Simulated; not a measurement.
# Redistribution: BOF + C3H9BO → B(OH)O + C3H8BF

Gas-phase species: BOF (fluoro(oxo)borane) `O=BF`, singlet; C3H9BO `CCB(C)O`, singlet; B(OH)O, singlet; C3H8BF `CCB(C)F`, singlet. The partners trade F for OH; both sit on B, so the bond types are kept.

Shapes, held fixed at every level: PBE0-D4/def2-TZVP. Flexible molecules stand in one conformer, not always the lowest. Programs: an electronic-structure code. The zero-point and thermal change to 298 K, harmonic and unscaled (PBE0-D4/def2-TZVP), is -4.1 kJ/mol.

```tsv
level	kind	ΔH(298 K) (kJ/mol)	less CCSD(T)/CBS estimate
HF/def2-TZVPP	Hartree–Fock	-23.9	-14.5
SPW92/def2-TZVPP	LDA	-9.6	-0.2
PBE-D4/def2-TZVPP	GGA	-10.4	-1.0
B2PLYP/def2-TZVPP	double hybrid	-13.5	-4.1
MP2/def2-SVP	perturbation theory	-8.7	+0.7
CCSD(T)/def2-TZVPP	coupled cluster or CI	-9.1	+0.3
CCSD(T)/CBS estimate	coupled cluster or CI	-9.4	0.0
```

The highest level, CCSD(T)/CBS estimate, gives ΔH(298 K) = -9.4 kJ/mol; the levels span -23.9 to -8.7. The column of differences is taken from that level and isn't an error. No measured value is set beside it here. The CBS estimate extrapolates MP2 from def2-TZVPP and def2-QZVPP and adds CCSD(T) − MP2 in the triple-zeta set, cores frozen.

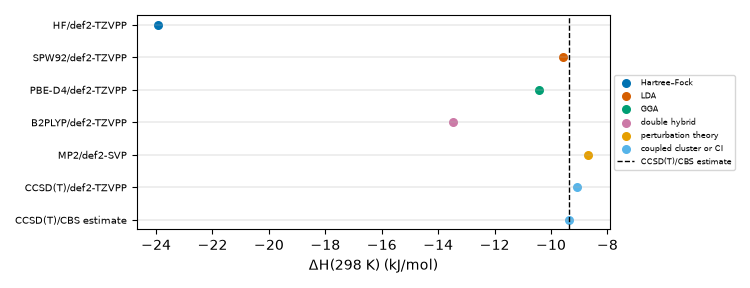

The values of the table, level by level.

Timing: 28 timed runs behind this (inputs of 3 to 14 atoms) took 0.4 s to 4.1 min of wall time each (median 3.3 s), on 2 to 4 threads of Arm Neoverse V2 or Intel Xeon at 2.6 GHz (where recorded). Some hosts were shared, so the times are rough. The program was a development build.
